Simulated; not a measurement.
Geometry relaxation, with input and output: Ga

The run: geometry relaxation of Ga (P6/mmm, 1 atom in the cell). Method and program: DFT, PBE, plane waves, PAW.

The run did not end well.

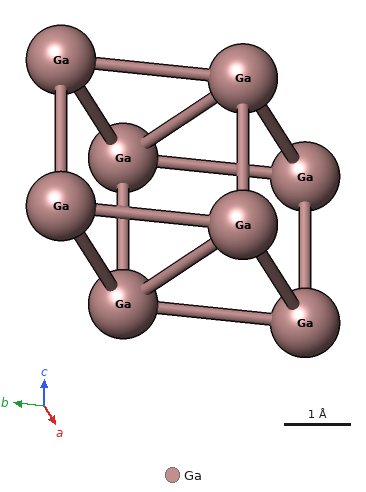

*The input geometry (ball-and-stick view of the cell of the calculation, seen at an oblique angle).*

**What the run reported**

| quantity | value |
| --- | --- |
| outcome | stopped at the time limit |
| space group (tolerance 0.01 Å) | P6/mmm (191) |
| hardware | 1 thread of Arm Neoverse V1, 24 GiB of memory available, shared host |
| wall time | 2.1 min |
| peak memory | 1.7 GiB |

**Diagnosis**

Settings chosen away from the usual ones: scf.n_extra_bands = 32, basis.xc_grid = 1, crystal.symmetry = {"detect": false}. The run was cut off by its time limit, so the output is incomplete. Warnings of the run: cancelled by the caller after 2 completed SCF iterations.

**Input file**
```yaml
crystal:
  lattice:
    - [2.810695068, 0.0, 0.0]
    - [-1.405347534, 2.4341333312, 0.0]
    - [0.0, 0.0, 2.6907693793]
  atoms:
    - { symbol: Ga, position: [0.0, 0.0, 0.0] }
  symmetry: { detect: false }
kpoints:
  mp_grid: { grid: [17, 17, 15] }
scf:
  occupations: { method: fermi_dirac, width: 0.05 }
  n_extra_bands: 32
hamiltonian:
  xc: pbe
  pseudopotentials: { kind: paw }
output:
  forces: true
  stress: true
  write_density: true
  write_potential: true
  elf: true
  volumetric_format: npy
relax:
  f_tol: 0.005
  max_steps: 30
  cell: { stress_tol: 0.04, fix: [volume] }
basis:
  xc_grid: 1
```

Command:
```bash
dft run input.yaml --threads 1 --pin off --max-ram 2048MiB --backend cpu --events-out ev --progress --plain --runs-dir out
```

**The program's output**
```
scf.n_extra_bands = 32 over 7 filled bands (N_el = 13.0): the run solves 39 bands
Engine: dft, aarch64-unknown-linux-gnu
Pseudopotentials: kind: paw
Pseudopotential: Ga, paw, valence charge 13, recommended cutoff 420 eV (normal), Ga.paw
Functional definition: PBE
  parameter kappa = 0.804
  parameter beta = 0.06672455060314922
  exchange = pbe_x(kappa = kappa, mu = beta*pi^2/3)
  correlation = pbe_c(beta = beta)
Crystal: 1 atoms, lattice volume = 18.409 Å³
Basis set: ecut = 420 eV, 381 PW (Γ)
Bands: 39, of which v1, the nominal top of the filled ones, is band 7 counted from 1 (6 counted from 0)
Symmetry: 1 space group operations
k-points: 2168 of 4335 (time reversal used)
Non-local potential: Ga, projectors of the file, l = 0: 2, l = 1: 2, l = 2: 3, l = 3: 1
PAW form: soft (Blöchl's): semilocal exchange-correlation on the pseudo side does not see the compensation charge
PAW one-centre angular grid: Ga, 590 points (default); XC on 64 Gauss nodes
Initial density: superposition of atomic densities (neutral atoms: chi_scale 0, normalization atom), corrected by the library's trained network
Initial wavefunctions: pseudopotential atomic-orbital guess
Functional: x = pbe(κ = 0.804, μ = 0.2195149727645171), c = pbe(β = 0.06672455060314922)
SCF iter   1: F=—  HF=-3782.970442 eV  |F-HF|=—  |Δ(HF+E_count)|=         —  Δρ=1.51e-3  dr2=5.12e-4  ethr=1.77e-3  ⟨swp⟩=5.0  Hψ=320374  notcnv=0  defer=47320
preconditioner: auto → none  [metal: Δε(μ)=0.010 eV  Ē_g=56.012 eV  σ=0.050 eV  W_gap=0.05  n_scr=2 (ndim 8)  ℏωp=31.2 eV  f_vac=0.000  D(μ)=0.40/eV (n_scr^D=0)  sad-step TF]
SCF iter   2: F=—  HF=-3782.970358 eV  |F-HF|=—  |Δ(HF+E_count)|=   8.34e-5  Δρ=1.01e-3  dr2=2.09e-4  ethr=3.93e-6  ⟨swp⟩=1.1  Hψ=102215  notcnv=0  defer=51171
SCF iter   3: F=—  HF=-3782.970335 eV  |F-HF|=—  |Δ(HF+E_count)|=   2.30e-5  Δρ=5.00e-4  dr2=3.03e-5  ethr=1.61e-6  ⟨swp⟩=2.0  Hψ=39864  notcnv=0  defer=51171
SCF iter   4: F=—  HF=-3782.970305 eV  |F-HF|=—  |Δ(HF+E_count)|=   3.03e-5  Δρ=1.15e-4  dr2=1.68e-6  ethr=2.33e-7  ⟨swp⟩=2.0  Hψ=38349  notcnv=0  defer=51171
iter 5 did not close the SCF: its close was put off for the readings that it lacked (scf_convergence_deferred on its scf_iter line)
SCF iter   5: F=-3782.970304 eV  HF=-3782.970304 eV  |F-HF|=6.47e-8  |Δ(HF+E_count)|=   1.45e-6  Δρ=2.23e-5  dr2=4.30e-8  ethr=1.29e-8  ⟨swp⟩=2.0  Hψ=41468  notcnv=0  defer=51171
SCF iter   6: F=-3782.970304 eV  HF=-3782.970304 eV  |F-HF|=2.77e-8  |Δ(HF+E_count)|=   5.32e-9  Δρ=1.23e-5  dr2=1.44e-8  ethr=3.31e-10  ⟨swp⟩=4.2  Hψ=177826  notcnv=0
SCF 1 converged in 6 iterations: F = -3782.970304 eV  dr2 = 1.44e-8
  greatest PAW one-centre occupation: 0.994 electrons in one spin orbital (limit 2), on the Ga atom at site 0 (counted from 0), in its partial waves of l = 2
relax step   1: F+E_penalty+E_count = -3782.97030359 eV  Δ(F+E_penalty+E_count) = +0.000e0 eV  max|allowed force component| = 0.000e0 eV/Å  Δτ_max = 0.0000 Å  P = +2.846 GPa  Ω = 18.409 Å³  fix = [volume]  reactions: volume +2.846 GPa  (6 SCF iters, dr2 threshold 1.00e-7 eV, accepted)
Initial density: handed on by an earlier stage of this run
Initial wavefunctions: those handed on with the density
iter 1 solved again at ethr=8.49e-9 eV; its pass at ethr=3.10e-3 eV (dr2=1.10e-6 eV) is discarded
SCF iter   1: F=—  HF=-3782.970310 eV  |F-HF|=—  |Δ(HF+E_count)|=         —  Δρ=6.88e-5  dr2=1.24e-6  ethr=8.49e-9  ⟨swp⟩=4.0  Hψ=391221  notcnv=0  defer=5
preconditioner: auto → none  [metal: Δε(μ)=0.031 eV  Ē_g=55.992 eV  σ=0.050 eV  W_gap=0.15  n_scr=2 (ndim 8)  ℏωp=31.2 eV  f_vac=0.000  D(μ)=0.41/eV (n_scr^D=0)]
SCF iter   2: F=—  HF=-3782.970310 eV  |F-HF|=—  |Δ(HF+E_count)|=   7.85e-7  Δρ=2.22e-5  dr2=1.26e-7  ethr=8.49e-9  ⟨swp⟩=1.0  Hψ=84556  notcnv=0
```

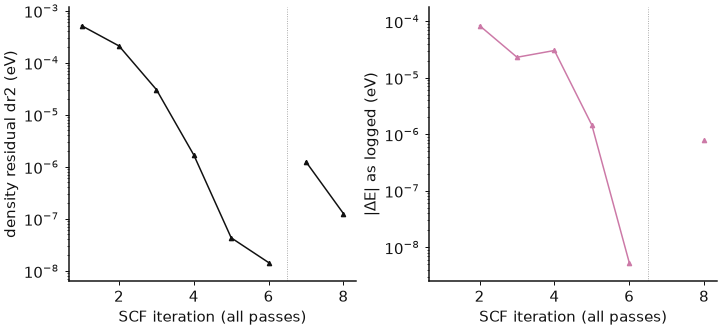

*Convergence of the self-consistent field: density residual dr2 and size of the energy change against the SCF iteration. Dotted lines part the SCF passes that the log prints in full.*

```
Step cancelled. What follows is not a result of the run: it is the report of the last solve that finished, which converged after 6 SCF iterations.
Free energy (F): -3782.970304 eV
Harris-Foulkes:  -3782.970304 eV  (|F-HF|=2.77e-8)
Internal energy: -3782.966918 eV  (E = F + TS)
E sigma→0 (E₀):  -3782.968611 eV
Entropy (-TS):   -0.003386 eV (-3.386 meV/atom)
Fermi energy:    9.859889 eV
--- Per-component energies (eV) ---
  E_band       = -32.898271
  E_kinetic    = 115.207061
  E_local      = -1788.503264  (includes V_loc(G=0)·N_el)
  E_nonlocal   = 422.181227
  E_hartree    = 841.185823
  E_xc         = -69.615093
  E_vxc        = -58.487243  (∫ρ·V_xc dr)
  E_paw        = -1985.564533  (= ΣΔE_a)
  E_vpaw       = -405.674486  (= ΣTr[D̂ρ^β])
  E_aug_tail   = -0.000104  (compensation charges beyond the density's cutoff)
  E_ewald      = -1317.858035
  E_smearing   = -0.003386  (= −TS)
  E_closure    = 0.000000  (closes the sum)
  Σ components = -3782.970304   (vs F -3782.970304, Δ=0.00e0)
--- Forces (eV/Å), atoms counted from 1 ---
  atom   1  Ga    -0.00000000     0.00000000     0.00000000
  max |Σ_I F_I| component: 2.05e-9 eV/Å
--- Stress (GPa, compression-positive) ---
        2.900587       0.000008       0.000000
        0.000008       2.900595      -0.000000
        0.000000      -0.000000       2.738293
  P = ⅓ Tr σ = 2.8465 GPa (28.465 kbar)
--- Band table (eV; the first three rows and the last of 2168) ---
  k-point 0: bands = ["-5.2763", "-5.0027", "-5.0027", "-4.7185", "-4.7185", "-1.2926", "18.6549", "21.8606", "21.9132", "21.9132", "26.3282", "26.3282", "26.3627", "28.1673", "43.6139", "43.6139", "43.7897", "44.3474", "44.3474", "44.3921", "44.3921", "46.7965", "46.7965", "47.6156", "47.6742", "53.6565", "67.6894", "74.0522", "74.0522", "75.1251", "75.1260", "77.5192", "79.3113", "84.0146", "87.8834", "87.8834", "89.1653", "91.9420", "92.5783"]
  k-point 1: bands = ["-5.2609", "-5.0015", "-5.0015", "-4.7249", "-4.7249", "-1.2000", "17.2066", "22.0131", "22.0131", "23.3788", "26.4065", "26.4065", "26.4479", "28.2864", "41.5043", "41.5043", "42.8029", "42.8029", "43.2491", "44.9985", "46.5972", "46.5972", "48.5740", "48.5740", "50.4820", "54.4049", "67.7424", "74.1225", "74.1226", "74.6911", "75.2122", "75.2125", "80.1385", "85.6789", "87.2820", "87.2821", "89.1752", "89.7626", "92.3208"]
  k-point 2: bands = ["-5.2182", "-4.9981", "-4.9981", "-4.7430", "-4.7430", "-0.9211", "14.9392", "22.3086", "22.3086", "25.6944", "26.6417", "26.6417", "26.7023", "28.7950", "39.2150", "39.2150", "40.5899", "40.5899", "41.9976", "42.5467", "49.3068", "49.3068", "51.3519", "51.3528", "53.5074", "56.2833", "67.9021", "70.4974", "74.3423", "74.3442", "75.4645", "75.4667", "80.4307", "85.9056", "85.9135", "87.3477", "87.5323", "88.9739", "88.9744"]
  k-point 2167: bands = ["-5.2061", "-5.0284", "-4.8720", "-4.7610", "-4.7074", "3.9515", "7.2031", "15.9921", "21.3196", "22.3470", "25.6957", "29.2048", "31.6644", "34.7364", "38.5283", "38.7216", "40.7800", "42.6088", "44.4114", "46.0351", "50.4635", "52.0654", "55.7633", "59.7286", "60.7035", "61.3054", "62.5287", "65.9773", "67.0175", "67.8367", "69.3920", "73.0723", "73.9611", "76.7364", "77.3432", "78.3796", "80.4348", "82.9113", "83.4169"]
End of that report.
Error: SIGTERM received: cancelled by the caller after 2 completed SCF iterations
```
